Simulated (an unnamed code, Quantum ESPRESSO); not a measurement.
# Zr (Zirconium): phonons and their coupling to the electrons, part 2 of 4

How strong is the electron-phonon coupling in Zr (Zirconium)?

Quantum ESPRESSO 7.5; DFT PBE, scalar-relativistic, plane waves, PseudoDojo norm-conserving pseudopotentials.

So far. Step 2 (A first look): No gap opens on this mesh, so smearing is kept; the start stands at -0.085 GPa. Step 4 (Self-consistent run for the response): The cell stands at -0.0013 GPa, close enough for phonons. The relaxed cell has a = 3.229, c = 5.159 Å (conventional setting).

## (7) Phonons on a q mesh

Linear response treats each wavevector in the unit cell, with no supercell; the 3×3×2 mesh fixes the range of the force constants to be had. The change of the potential is kept for the electron-phonon matrix elements.

Contents of ph.in:

```
phonons
 &inputph
    prefix='x',
    outdir='./tmp',
    fildyn='x.dyn',
    tr2_ph=1.0d-18,
    alpha_mix(1)=0.4,
    nmix_ph=8,
    ldisp=.true.,
    nq1=3,
    nq2=3,
    nq3=2,
    electron_phonon='interpolated',
    fildvscf='dvscf',
    el_ph_sigma=0.005,
    el_ph_nsigma=10,
 /
```

Launch:

```bash
$ OMP_NUM_THREADS=1 mpirun -n 8 ph.x -nk 8 -in ph.in > ph.out
```

Numbers of over 12 decimals in the logs are rounded to 6 here.

Log:

```text
[banners, grids, parts of the stress and lines that vanish by symmetry left out]
[banner, memory and clock lines left out]
Program PHONON v.7.5

[...]
Exchange-correlation= PBE
                           (   1   4   3   4   0   0   0)
[...]
(   6 q-points):
[...]
kinetic-energy cut-off    =      58.0000  Ry
     charge density cut-off    =     232.0000  Ry
     convergence threshold     =      1.0E-18
[...]
Exchange-correlation= PBE
                           (   1   4   3   4   0   0   0)
[...]
q = (   0.0000000   0.0000000   0.0000000 )
     25 Sym.Ops. (with q -> -q+G )
     G cutoff =  218.7605  (  18761 G-vectors)     FFT grid: ( 30, 30, 48)
     number of k points=   135  Marzari-Vanderbilt smearing, width (Ry)=  0.0200
[...]
Mode symmetry, D_6h(6/mmm) point group:
[...]
Representation #   1 mode #   1
[...]
End of self-consistent calculation
     Convergence has been achieved
     Representation #   2 modes #   2   3
[...]
End of self-consistent calculation
     Convergence has been achieved
     Representation #   3 mode #   4
[...]
End of self-consistent calculation
     Convergence has been achieved
     Representation #   4 modes #   5   6
[...]
End of self-consistent calculation
     Convergence has been achieved
[...]
q = (    0.000000000   0.000000000   0.000000000 )
[...]
freq (    1) =       0.029268 [THz] =       0.976282 [cm-1]
     freq (    2) =       0.029268 [THz] =       0.976282 [cm-1]
     freq (    3) =       0.029923 [THz] =       0.998117 [cm-1]
     freq (    4) =       2.337683 [THz] =      77.976726 [cm-1]
     freq (    5) =       2.337683 [THz] =      77.976726 [cm-1]
     freq (    6) =       4.626786 [THz] =     154.332964 [cm-1]
[...]
Mode symmetry, D_6h(6/mmm) point group:
     freq (   1-   1) =          1.0  [cm-1]   --> A_2u            I
     freq (   2-   3) =          1.0  [cm-1]   --> E_1u            I
     freq (   4-   5) =         78.0  [cm-1]   --> E_2g            R
     freq (   6-   6) =        154.3  [cm-1]   --> B_1g
[...]
lambda(    1)=  0.0000   gamma=    0.03 GHz
     lambda(    2)=  0.0000   gamma=    0.03 GHz
     lambda(    3)=  0.0000   gamma=    0.04 GHz
     lambda(    4)=  0.4284   gamma=   31.36 GHz
     lambda(    5)=  0.4289   gamma=   31.39 GHz
     lambda(    6)=  0.2536   gamma=   72.72 GHz
[...]
Representation #   1 modes #   1   2
[...]
Convergence has been achieved
     Representation #   2 modes #   3   4   5   6
[...]
Convergence has been achieved
[...]
q = (    0.000000000   0.000000000  -0.312888666 )
[...]
freq (    1) =       1.614224 [THz] =      53.844703 [cm-1]
     freq (    2) =       1.614224 [THz] =      53.844703 [cm-1]
     freq (    3) =       1.614224 [THz] =      53.844703 [cm-1]
     freq (    4) =       1.614224 [THz] =      53.844703 [cm-1]
     freq (    5) =       4.083110 [THz] =     136.197875 [cm-1]
     freq (    6) =       4.083110 [THz] =     136.197875 [cm-1]
[...]
lambda(    1)=  0.2432   gamma=    8.49 GHz
     lambda(    2)=  0.2424   gamma=    8.46 GHz
     lambda(    3)=  0.2423   gamma=    8.46 GHz
     lambda(    4)=  0.2438   gamma=    8.51 GHz
     lambda(    5)=  0.0739   gamma=   16.51 GHz
     lambda(    6)=  0.0730   gamma=   16.30 GHz
[...]
Mode symmetry, C_2v (mm2)  point group:
[...]
Representation #   1 mode #   1
[...]
Convergence has been achieved
     Representation #   2 mode #   2
[...]
Convergence has been achieved
[...]
Convergence has been achieved
[...]
Convergence has been achieved
[...]
Convergence has been achieved
[...]
Convergence has been achieved
[...]
q = (    0.000000000   0.384900180   0.000000000 )
[...]
freq (    1) =       1.949488 [THz] =      65.027921 [cm-1]
     freq (    2) =       2.206274 [THz] =      73.593390 [cm-1]
[...]
Mode symmetry, C_2v (mm2)  point group:
     freq (   1-   1) =         65.0  [cm-1]   --> B_1  D_3  S_3
     freq (   2-   2) =         73.6  [cm-1]   --> B_2  D_4  S_4
     freq (   3-   3) =        141.9  [cm-1]   --> B_1  D_3  S_3
     freq (   4-   4) =        145.7  [cm-1]   --> A_1  D_1  S_1
     freq (   5-   5) =        159.2  [cm-1]   --> B_2  D_4  S_4
     freq (   6-   6) =        167.3  [cm-1]   --> A_1  D_1  S_1
[...]
lambda(    1)=  0.1956   gamma=    9.95 GHz
     lambda(    2)=  0.1789   gamma=   11.67 GHz
[...]
Convergence has been achieved
[...]
Convergence has been achieved
[...]
Convergence has been achieved
[...]
q = (    0.000000000   0.384900180  -0.312888666 )
[...]
Mode symmetry, D_3h (-62m) point group:
[...]
Representation #   1 mode #   1
[...]
Convergence has been achieved
     Representation #   2 mode #   2
[...]
Convergence has been achieved
     Representation #   3 modes #   3   4
[...]
Convergence has been achieved
     Representation #   4 modes #   5   6
[...]
Convergence has been achieved
[...]
q = (    0.333333333   0.577350269   0.000000000 )
[...]
freq (    5) =       4.421003 [THz] =     147.468778 [cm-1]
     freq (    6) =       6.085352 [THz] =     202.985480 [cm-1]
[...]
Mode symmetry, D_3h (-62m) point group:
     freq (   1-   2) =        126.3  [cm-1]   --> E''
     freq (   3-   4) =        144.9  [cm-1]   --> E'
     freq (   5-   5) =        147.5  [cm-1]   --> A'_2
     freq (   6-   6) =        203.0  [cm-1]   --> A'_1
[...]
lambda(    5)=  0.0713   gamma=   18.67 GHz
     lambda(    6)=  0.0328   gamma=   16.28 GHz
[...]
Representation #   1 modes #   1   2
[...]
Convergence has been achieved
     Representation #   2 modes #   3   4
[...]
End of self-consistent calculation
     Convergence has been achieved
     Representation #   3 modes #   5   6
[...]
End of self-consistent calculation
     Convergence has been achieved
[...]
q = (    0.333333333   0.577350269  -0.312888666 )
[...]
freq (    1) =       2.110822 [THz] =      70.409427 [cm-1]
     freq (    2) =       2.110822 [THz] =      70.409427 [cm-1]
     freq (    3) =       5.211192 [THz] =     173.826646 [cm-1]
     freq (    4) =       5.211192 [THz] =     173.826646 [cm-1]
     freq (    5) =       5.464614 [THz] =     182.279897 [cm-1]
     freq (    6) =       5.464614 [THz] =     182.279897 [cm-1]
[...]
lambda(    1)=  0.5681   gamma=   33.90 GHz
     lambda(    2)=  0.5744   gamma=   34.28 GHz
     lambda(    3)=  0.0420   gamma=   15.26 GHz
     lambda(    4)=  0.0420   gamma=   15.26 GHz
     lambda(    5)=  0.0731   gamma=   29.25 GHz
     lambda(    6)=  0.0738   gamma=   29.50 GHz
[...]
1   0.333333333   0.577350269  -0.312888666
          2  -0.333333333  -0.577350269   0.312888666


[key lines of the parts left out:]
the Fermi energy is    14.0955 ev
```

Numbers from this step:

- largest acoustic frequency at the zone centre before the sum rule: 1 cm⁻¹
- highest optical zone-centre mode (no LO-TO term): 154.3 cm⁻¹
- lowest optical zone-centre mode: 77.98 cm⁻¹
- lowest mode on the q mesh (acoustic ones at the zone centre apart): 53.84 cm⁻¹

Frequencies (cm⁻¹) at each irreducible wavevector; negative means imaginary. Frequencies by wavevector:

```
     q (fractions)  star  mode 1  mode 2  mode 3  mode 4  mode 5  mode 6
             0 0 0     1    0.98    0.98       1   77.98   77.98   154.3
          0 0 -0.5     1   53.84   53.84   53.84   53.84   136.2   136.2
        0 0.3333 0     6   65.03   73.59   141.9   145.8   159.2   167.3
     0 0.3333 -0.5     6   109.4   109.4   113.4   113.4   175.4   175.4
   0.3333 0.3333 0     2   126.3   126.3   144.8   144.8   147.5     203
0.3333 0.3333 -0.5     2   70.41   70.41   173.8   173.8   182.3   182.3
```

Couplings of single modes at a Gaussian broadening of 0.02 Ry, as ph.x prints them; it sets λ to zero for modes under 20 cm⁻¹. Mode couplings:

```
     q (fractions)  mode  frequency (cm⁻¹)       λ  linewidth γ (GHz)
          0 0 -0.5     1             53.84  0.2432               8.49
          0 0 -0.5     2             53.84  0.2424               8.46
          0 0 -0.5     3             53.84  0.2423               8.46
          0 0 -0.5     4             53.84  0.2438               8.51
          0 0 -0.5     5             136.2  0.0739              16.51
          0 0 -0.5     6             136.2   0.073               16.3
        0 0.3333 0     1             65.03  0.1956               9.95
        0 0.3333 0     2             73.59  0.1789              11.67
        0 0.3333 0     3             141.9  0.0289               6.99
        0 0.3333 0     4             145.8  0.1082              27.66
        0 0.3333 0     5             159.2  0.0742              22.65
        0 0.3333 0     6             167.3  0.0548              18.45
     0 0.3333 -0.5     1             109.4  0.0424               6.11
     0 0.3333 -0.5     2             109.4  0.0436               6.29
     0 0.3333 -0.5     3             113.4  0.0866              13.41
     0 0.3333 -0.5     4             113.4  0.0849              13.14
     0 0.3333 -0.5     5             175.4  0.0703              26.05
     0 0.3333 -0.5     6             175.4  0.0724              26.81
   0.3333 0.3333 0     1             126.3  0.1557               29.9
   0.3333 0.3333 0     2             126.3  0.1567               30.1
   0.3333 0.3333 0     3             144.8  0.1704              43.03
   0.3333 0.3333 0     4             144.8  0.1724              43.54
   0.3333 0.3333 0     5             147.5  0.0713              18.67
   0.3333 0.3333 0     6               203  0.0328              16.28
0.3333 0.3333 -0.5     1             70.41  0.5681               33.9
0.3333 0.3333 -0.5     2             70.41  0.5744              34.28
0.3333 0.3333 -0.5     3             173.8   0.042              15.26
0.3333 0.3333 -0.5     4             173.8   0.042              15.26
0.3333 0.3333 -0.5     5             182.3  0.0731              29.25
0.3333 0.3333 -0.5     6             182.3  0.0738               29.5
```

Optical modes; normalised displacements of the dynamical-matrix file. Modes at Γ:

```
mode  frequency (cm⁻¹)  symmetry
   1              78.0       E2g
   2              78.0       E2g
   3             154.3       B1g
```

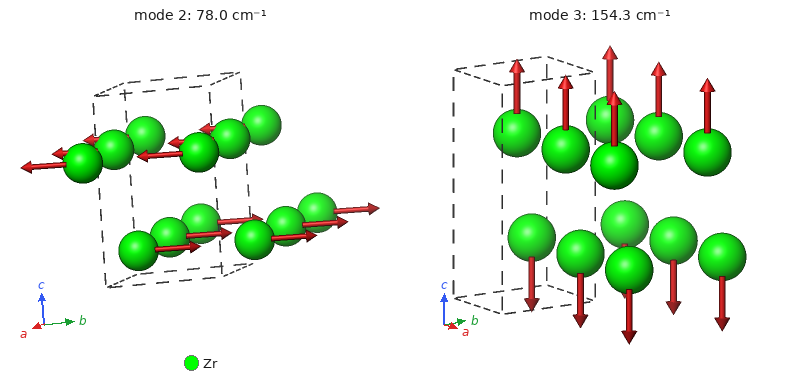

Displacement patterns of modes 2 and 3 at Γ; arrows are exaggerated. 3×2×1 cells are drawn.

The acoustic modes at Γ come out as far as 1.0 cm⁻¹ from zero, where they should vanish, a small numerical error.

## (8) Force constants in real space

The dynamical matrices of the mesh are Fourier-transformed to force constants in real space.

Contents of q2r.in:

```
 &input
    fildyn='x.dyn',
    zasr='crystal',
    flfrc='x.fc',
    la2F=.true.,
 /
```

Launch:

```bash
$ q2r.x < q2r.in > q2r.out
```

Log:

```text
[banners, grids, parts of the stress and lines that vanish by symmetry left out]
[banner, memory and clock lines left out]
Program Q2R v.7.5

  reading grid info from file x.dyn0

  reading force constants from file x.dyn1
  Dielectric Tensor not found
  nqs=            1
 q=   0.00000000  0.00000000  0.00000000
  reading force constants from file x.dyn2
  nqs=            1
 q=   0.00000000  0.00000000 -0.31288867
  reading force constants from file x.dyn3
  nqs=            6
[...]
reading force constants from file x.dyn4
  nqs=            6
[...]
reading force constants from file x.dyn5
  nqs=            2
[...]
reading force constants from file x.dyn6
  nqs=            2
 q=   0.33333333  0.57735027 -0.31288867
 q=  -0.33333333 -0.57735027  0.31288867

      q-space grid ok, #points =   18

      fft-check success (sum of imaginary terms < 10^-12)

   Preparing gamma for a2F

 Broadening =      0.005
      q-space grid ok, #points =   18

      fft-check success (sum of imaginary terms < 10^-12)

 Broadening =      0.010
[...]
Broadening =      0.045
      q-space grid ok, #points =   18

      fft-check success (sum of imaginary terms < 10^-12)

 Broadening =      0.050
      q-space grid ok, #points =   18

      fft-check success (sum of imaginary terms < 10^-12)
```

## (9) Dispersion

From the force constants any wavevector is cheap; points of the mesh come back as solved, but for the sum rule and, in polar crystals, the LO-TO term at Γ; the rest is interpolation.

Contents of matdyn.in:

```
 &input
    asr='crystal',
    flfrc='x.fc',
    flfrq='x.freq',
    flvec='x.modes',
    q_in_band_form=.true.,
    q_in_cryst_coord=.true.,
 /
12
  0.0000000   0.0000000   0.0000000  12  ! GAMMA
  0.5000000   0.0000000   0.0000000  12  ! M
  0.3333333   0.3333333   0.0000000  12  ! K
  0.0000000   0.0000000   0.0000000  12  ! GAMMA
  0.0000000   0.0000000   0.5000000  12  ! A
  0.5000000   0.0000000   0.5000000  12  ! L
  0.3333333   0.3333333   0.5000000  12  ! H
  0.0000000   0.0000000   0.5000000   1  ! A
  0.5000000   0.0000000   0.5000000  12  ! L
  0.5000000   0.0000000   0.0000000   1  ! M
  0.3333333   0.3333333   0.5000000  12  ! H
  0.3333333   0.3333333   0.0000000   1  ! K
```

Launch:

```bash
$ matdyn.x -in matdyn.in > matdyn.out
```

Log:

```text
[banner, memory and clock lines left out]
Program MATDYN v.7.5

 mass for atomic type   1 not given; uses mass from file x.fc
 Norm of the difference between old and new effective charges:    0.000000

 Norm of the difference between old and new force-constants:   2.72771e-06

     Message from routine matdyn:
     Z* not found in file x.fc, TO-LO splitting at q=0 will be absent!
     Message from routine matdyn:
     Z* not found in file x.fc, TO-LO splitting at q=0 will be absent!

Note: The following floating-point exceptions are signalling: IEEE_UNDERFLOW_FLAG
```

This step gave:

- lowest frequency on the path: 0 cm⁻¹
- mean frequency: 127.2 cm⁻¹
- Debye temperature (second moment): 248 K
- logarithmic mean frequency: 119.6 cm⁻¹

Matdyn.x, sum rule crystal. The phonon branches at the labelled points (cm⁻¹):

```
    point  branch 1  branch 2  branch 3  branch 4  branch 5  branch 6
        Γ         0         0         0        78        78       154
        M        71        94       154       160       174       183
        K       126       126       145       145       148       203
        Γ         0         0         0        78        78       154
        A        54        54        54        54       136       136
        L       120       120       122       122       190       190
        H        70        70       174       174       182       182
        A        54        54        54        54       136       136
jump to L       120       120       122       122       190       190
        M        71        94       154       160       174       183
jump to H        70        70       174       174       182       182
        K       126       126       145       145       148       203
```

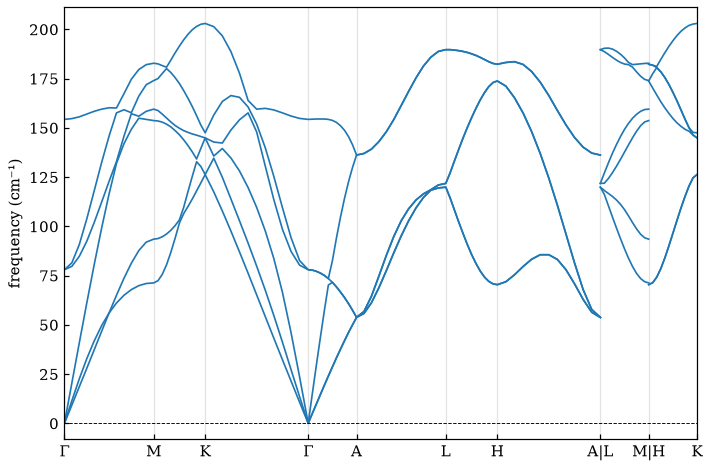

Phonon branches along the path.

Lowest modes at the softest wavevector of the mesh; phase exp(i q.(R + tau)). Modes at q = (0.000, 0.000, 0.500):

```
mode  frequency (cm⁻¹)
   1              53.8
   2              53.8
   3              53.8
   4              53.8
   5             136.2
   6             136.2
```

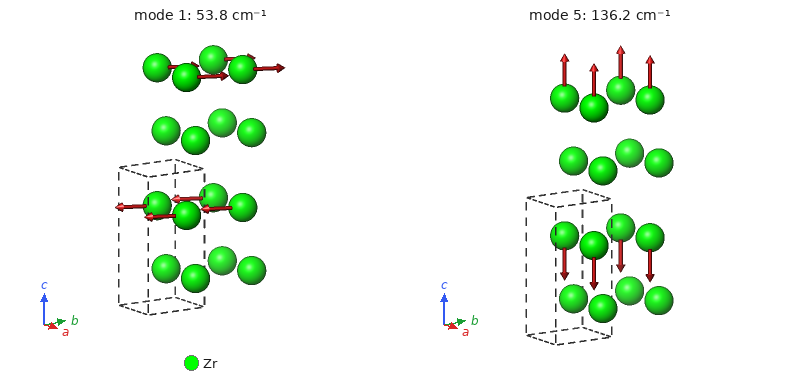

Displacement patterns of modes 1 and 5 at q = (0.000, 0.000, 0.500); arrows are exaggerated. 2×2×2 cells are drawn.

Force constants by pair (phonopy on the run's constants); pairs near half the supercell's span include their periodic images. Pair force constants, by row:

```
atom  neighbour  distance (Å)  third of the trace (eV/Å²)  along the pair's line (eV/Å²)
 Zr1     itself             0                        5.98                              –
 Zr1         Zr         3.183                     -0.5227                         -1.703
 Zr1         Zr         3.229                     -0.5869                          -1.38
 Zr1         Zr         4.534                      0.1845                         0.2399
 Zr1         Zr         5.159                     -0.1673                         -1.283
 Zr1         Zr         5.566                      0.0029                         0.0653
 Zr1         Zr         5.592                     -0.0458                        -0.0163
 Zr1         Zr         6.086                     -0.0396                        -0.0348
 Zr2     itself             0                        5.98                              –
 Zr2         Zr         3.183                     -0.5227                         -1.703
 Zr2         Zr         3.229                     -0.5869                          -1.38
 Zr2         Zr         4.534                      0.1845                         0.2399
 Zr2         Zr         5.159                     -0.1673                         -1.283
 Zr2         Zr         5.566                      0.0029                         0.0653
 Zr2         Zr         5.592                     -0.0458                        -0.0163
 Zr2         Zr         6.086                     -0.0396                        -0.0348
```

Harmonic mean-square displacement, third of the trace. Mean-square displacements:

```
T (K)  Zr1 U_eq (Å²)  Zr2 U_eq (Å²)
    0        0.00168        0.00168
  100         0.0031         0.0031
  300        0.00818        0.00818
  600        0.01614        0.01614
```

Mode patterns, pair constants, displacements and means over the zone were worked out by phonopy from the force constants of q2r.x.

All branches are real along the path.

(Continued in part 3 of 4.)

[Host names and launcher messages were left out of these logs when they were recorded.]

[Logs are printed without paths, hosts, clocks, repeated set-up lines and the standing remarks that a program may print on its own settings, such as how far it seeks lower states.]

[Hosts, paths, dates, database ids (printed as entryN), source tags and the programs' standing remarks are cut or masked in the printed files.]
